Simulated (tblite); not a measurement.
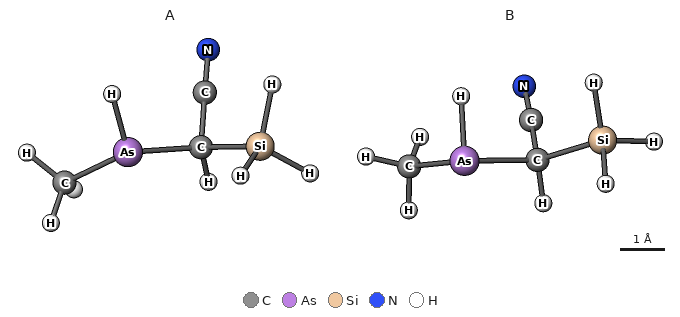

Two geometries of C₃H₈AsNSi, drawn at one scale. One is the start of a relaxation, the other its converged end. A ball-and-stick model, seen from a free direction.

Theory: tblite 0.8.0, GFN2-xTB geometry optimisation, gas phase. 

> Which geometry has the lower energy?

Structure B is the relaxed one. After 119 geometry steps the energy has fallen by 134.2 kJ/mol. The atom that moves furthest after the best rigid fit is an H atom (1.24 Å). By element the largest moves are H 1.24 Å, N 1.06 Å, C 0.72 Å, As 0.44 Å, Si 0.17 Å. Among the contacts that change: As–H 1.580 → 1.506 Å, As–C 1.944 → 2.013 Å, C–C 1.470 → 1.416 Å, C–Si 1.867 → 1.918 Å. Among the angles between lasting bonds that change: C–As–H 112.2° → 94.0°, C–As–H 112.8° → 94.7°, C–As–C 115.2° → 98.1°. Among other motions, groups turn about C–Si by about 35°. The run took 0.55 s on 1 thread of Intel(R) Xeon(R) 6975P-C, with other jobs on the host.
